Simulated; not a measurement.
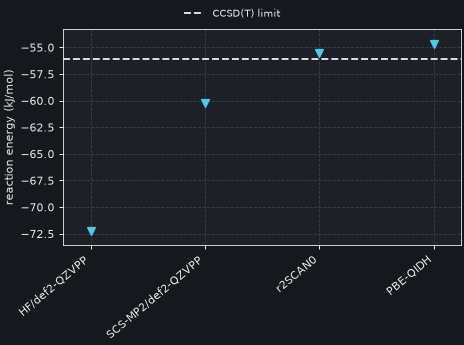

Electronic reaction energy of CH₆Cl₂Si₂ ([SiH3]C[SiH](Cl)Cl) + SnNH₅ ([NH2][SnH3]) → SnSiNH₇ ([SiH3][NH][SnH3]) + CH₄Cl₂Si (C[SiH](Cl)Cl) (SMILES in brackets) at several levels (functionals in def2-TZVPP unless a basis is named), isolated molecules at PBE0-D4 triple-zeta geometries, minima by their frequencies, no zero-point or thermal terms. The line is frozen-core CCSD(T) at the basis limit (MP2 extrapolated from triple and quadruple zeta, plus CCSD(T) less MP2 in a smaller set). PBE-QIDH holds a correlation term that converges slowly with the basis, so part of the distance to the limit is basis error. No dispersion term is added to PBE-QIDH. The distance of SCS-MP2/def2-QZVPP to the limit includes basis error. Core potentials past Kr.

### What do zero-point energy and temperature add?

Zero-point change −0.3 kJ/mol; at 298.15 K and 1 bar the CCSD(T) limit plus thermal terms gives an enthalpy of reaction of −56.1 and a free energy of −60.5 kJ/mol (harmonic PBE0-D4 modes, ideal gas).

### What range do the values span, the line included?

From −72.2 kJ/mol (HF/def2-QZVPP) to −54.7 kJ/mol (PBE-QIDH).

Caveats: outer-core shells are correlated without core-valence functions, which makes the correlated values less sure; spin-orbit coupling is left out, and with Sn it can shift these values; one conformer of each flexible molecule.
